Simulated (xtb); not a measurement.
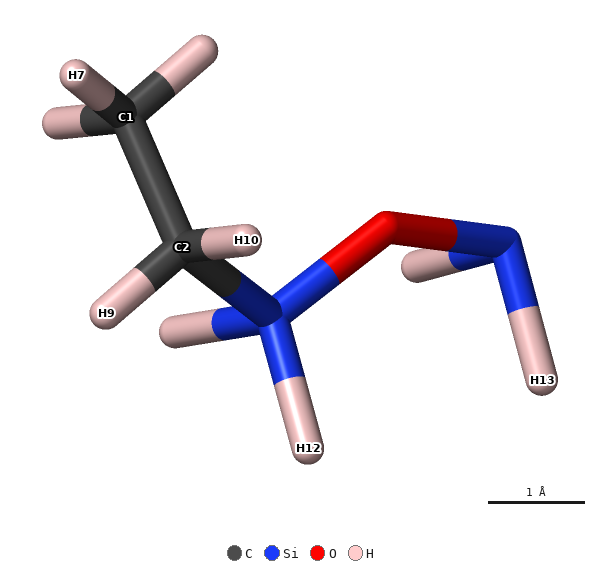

*The structure (stick view, seen at a tilt; atoms are numbered from 1 in the order of the input).*

## Frequency calculation, with input and output: C$_{2}$H$_{9}$OSi$_{2}$ (charge −1) (part 1 of 2)

- system: C$_{2}$H$_{9}$OSi$_{2}$, charge −1
- method: GFN2-xTB (xtb 6.7.1)

The geometry was optimised with GFN2-xTB.

**The input (geom.xyz)**
```
14
start
C      1.13089     0.06525     1.78709
C      0.78356    -0.99488     0.76214
Si    -0.57135    -0.41811    -0.43384
O     -0.06396     0.82251    -1.22964
Si    -0.86565     1.77724    -2.49814
H      1.45808     0.97152     1.28147
H      1.92594    -0.25717     2.46800
H      0.25320     0.31243     2.38403
H      0.43623    -1.89700     1.27085
H      1.68248    -1.27453     0.21092
H     -1.77211    -0.17497     0.39961
H     -0.90318    -1.60103    -1.26255
H     -1.33309     0.63787    -3.35586
H     -2.16103     2.03086    -1.78407
```

**File xcontrol**
```
$hess
   sccacc=30
$end
```

Hardware: 1 thread of Intel Xeon @ 2.70GHz, 189 GiB of memory available, shared host.

Launch command:
```bash
xtb geom.xyz -I xcontrol --hess -c -1 --gfn 2 > geom.out
```

**The program's output**
```
* xtb version 6.7.1
   ID    Z sym.   atoms
    1    6 C      1, 2
    2   14 Si     3, 5
    3    8 O      4
    4    1 H      6-14

           -------------------------------------------------
          |                Calculation Setup                |
           -------------------------------------------------

          program call               : xtb geom.xyz -I xcontrol --hess -c -1 --gfn 2
          coordinate file            : geom.xyz
          omp threads                :                     1

           -------------------------------------------------
          |                 G F N 2 - x T B                 |
           -------------------------------------------------

      * Hamiltonian:
        H0-scaling (s, p, d)           1.850000    2.230000    2.230000
        zeta-weighting                 0.500000
      * Dispersion:
        s8                             2.700000
        a1                             0.520000
        a2                             5.000000
        s9                             5.000000
      * Repulsion:
        kExp                           1.500000    1.000000
        rExp                           1.000000
      * Coulomb:
        alpha                          2.000000
        third order                    shell-resolved
        anisotropic                    true
        a3                             3.000000
        a5                             4.000000
        cn-shift                       1.200000
        cn-exp                         4.000000
        max-rad                        5.000000

          ...................................................
          :                      SETUP                      :
          :.................................................:
          :  # basis functions                  41          :
          :  # atomic orbitals                  39          :
          :  # shells                           21          :
          :  # electrons                        32          :
          :  max. iterations                   250          :
          :  Hamiltonian                  GFN2-xTB          :
          :  restarted?                      false          :
          :  GBSA solvation                  false          :
          :  PC potential                    false          :
          :  electronic temp.          300.0000000     K    :
          :  accuracy                    1.0000000          :
          :  -> integral cutoff          0.2500000E+02      :
          :  -> integral neglect         0.1000000E-07      :
          :  -> SCF convergence          0.1000000E-05 Eh   :
          :  -> wf. convergence          0.1000000E-03 e    :
          :  Broyden damping             0.4000000          :
          :  net charge                         -1          :
          :  unpaired electrons                  0          :
          ...................................................

 iter      E             dE          RMSdq      gap      omega  full diag
   1    -16.6373702 -0.166374E+02  0.813E+00    3.31       0.0  T
   2    -16.7806800 -0.143310E+00  0.681E+00    2.52       1.0  T
   3    -16.7873704 -0.669046E-02  0.477E+00    2.93       1.0  T
   4    -16.7788102  0.856020E-02  0.182E+00    2.39       1.0  T
   5    -16.7906227 -0.118125E-01  0.883E-01    2.96       1.0  T
   6    -16.7916505 -0.102778E-02  0.264E-01    2.92       1.0  T
   7    -16.7916736 -0.231445E-04  0.126E-01    2.93       1.0  T
   8    -16.7916822 -0.858246E-05  0.470E-02    2.94       1.0  T
   9    -16.7916844 -0.222496E-05  0.146E-02    2.93       1.8  T
  10    -16.7916843  0.908014E-07  0.878E-03    2.93       3.0  T
  11    -16.7916847 -0.318379E-06  0.251E-03    2.93      10.7  T
  12    -16.7916847  0.557026E-08  0.144E-03    2.93      18.6  T
  13    -16.7916847 -0.128155E-07  0.461E-04    2.93      58.0  T
  14    -16.7916847 -0.293234E-09  0.778E-05    2.93     343.6  T

   *** convergence criteria satisfied after 14 iterations ***

         #    Occupation            Energy/Eh            Energy/eV
      -------------------------------------------------------------
         1        2.0000           -0.5794273             -15.7670
       ...           ...                  ...                  ...
        10        2.0000           -0.2898663              -7.8877
        11        2.0000           -0.2872910              -7.8176
        12        2.0000           -0.2684194              -7.3041
        13        2.0000           -0.2489696              -6.7748
        14        2.0000           -0.2248098              -6.1174
        15        2.0000           -0.1967733              -5.3545
        16        2.0000           -0.0948854              -2.5820 (HOMO)
        17                          0.0128832               0.3506 (LUMO)
        18                          0.0331068               0.9009
        19                          0.0388674               1.0576
        20                          0.0546933               1.4883
        21                          0.0636405               1.7317
       ...                                ...                  ...
        39                          1.1119044              30.2565
      -------------------------------------------------------------
                  HL-Gap            0.1077686 Eh            2.9325 eV
             Fermi-level           -0.0410011 Eh           -1.1157 eV

 SCC (total)                   0 d,  0 h,  0 min,  0.011 sec
 SCC setup                      ...        0 min,  0.000 sec (  0.931%)
 Dispersion                     ...        0 min,  0.000 sec (  0.638%)
 classical contributions        ...        0 min,  0.000 sec (  0.189%)
 integral evaluation            ...        0 min,  0.001 sec ( 12.747%)
 iterations                     ...        0 min,  0.006 sec ( 52.501%)
 molecular gradient             ...        0 min,  0.003 sec ( 31.829%)
 printout                       ...        0 min,  0.000 sec (  1.075%)

         :::::::::::::::::::::::::::::::::::::::::::::::::::::
         ::                     SUMMARY                     ::
         :::::::::::::::::::::::::::::::::::::::::::::::::::::
         :: total energy             -16.624402852169 Eh    ::
         :: gradient norm              0.000065903927 Eh/a0 ::
         :: HOMO-LUMO gap              2.932533880742 eV    ::
         ::.................................................::
         :: SCC energy               -16.791668797082 Eh    ::
         :: -> isotropic ES            0.147134019555 Eh    ::
         :: -> anisotropic ES         -0.009457439747 Eh    ::
         :: -> anisotropic XC         -0.017367794596 Eh    ::
         :: -> dispersion             -0.012162018716 Eh    ::
         :: repulsion energy           0.167265944913 Eh    ::
         :: add. restraining           0.000000000000 Eh    ::
         :: total charge              -1.000000000000 e     ::
         :::::::::::::::::::::::::::::::::::::::::::::::::::::

           -------------------------------------------------
          |                Numerical Hessian                |
           -------------------------------------------------
step length          :   0.00500
SCC accuracy         :  30.00000
Hessian scale factor :   1.00000
frozen atoms in %    :   0.00000    0
RMS gradient         :   0.00007
estimated CPU  time      0.01 min

writing file <hessian>.

 projected vibrational frequencies (cm⁻¹)
eigval :       -0.00    -0.00    -0.00    -0.00     0.00     0.00
eigval :       56.16    75.33   121.11   124.98   175.75   240.13
eigval :      289.48   468.00   531.73   638.12   681.00   691.05
eigval :      731.21   745.68   816.84   848.16   934.54   981.98
eigval :     1021.13  1097.15  1130.72  1268.43  1312.77  1412.75
eigval :     1519.65  1521.98  1530.02  1792.19  1854.54  2066.24
eigval :     2128.79  2917.12  2943.01  2973.63  2997.12  3021.82
           -------------------------------------------------
          |                Property Printout                |
           -------------------------------------------------

    * Orbital Energies and Occupations

         #    Occupation            Energy/Eh            Energy/eV
      -------------------------------------------------------------
         1        2.0000           -0.5794271             -15.7670
       ...           ...                  ...                  ...
         4        2.0000           -0.4189236             -11.3995
         5        2.0000           -0.3913325             -10.6487
         6        2.0000           -0.3626419              -9.8680
         7        2.0000           -0.3527146              -9.5979
         8        2.0000           -0.3185519              -8.6682
         9        2.0000           -0.3030021              -8.2451
        10        2.0000           -0.2898665              -7.8877
        11        2.0000           -0.2872912              -7.8176
        12        2.0000           -0.2684197              -7.3041
        13        2.0000           -0.2489697              -6.7748
        14        2.0000           -0.2248096              -6.1174
        15        2.0000           -0.1967737              -5.3545
        16        2.0000           -0.0948857              -2.5820 (HOMO)
        17                          0.0128835               0.3506 (LUMO)
        18                          0.0331069               0.9009
        19                          0.0388679               1.0576
        20                          0.0546934               1.4883
        21                          0.0636404               1.7317
        22                          0.1475665               4.0155
        23                          0.1595214               4.3408
        24                          0.1776592               4.8344
        25                          0.2369182               6.4469
        26                          0.2636400               7.1740
        27                          0.2908166               7.9135
       ...                                ...                  ...
        39                          1.1119047              30.2565
      -------------------------------------------------------------
                  HL-Gap            0.1077692 Eh            2.9326 eV
             Fermi-level           -0.0410011 Eh           -1.1157 eV

     #   Z          covCN         q      C6AA      α(0)
     1   6 C        3.769    -0.074    21.942     6.676
     2   6 C        3.700    -0.150    23.571     6.943
     3  14 Si       3.653     0.511    97.226    18.903
     4   8 O        1.529    -0.508    23.159     6.491
     5  14 Si       2.732     0.173   189.982    30.270
     6   1 H        0.925     0.016     2.798     2.616
     7   1 H        0.924    -0.016     3.360     2.867
     8   1 H        0.925    -0.004     3.124     2.764
     9   1 H        0.924    -0.058     4.281     3.236
    10   1 H        0.924    -0.038     3.813     3.053
    11   1 H        0.913    -0.164     8.429     4.541
    12   1 H        0.913    -0.170     8.827     4.647
    13   1 H        0.906    -0.260    16.693     6.392
    14   1 H        0.906    -0.258    16.464     6.348

 Mol. C6AA /au·bohr⁶  :       3666.092072
 Mol. C8AA /au·bohr⁸  :     121960.934845
 Mol. α(0) /au        :        105.746830

Wiberg/Mayer (AO) data.
largest (>0.10) Wiberg bond orders for each atom
```
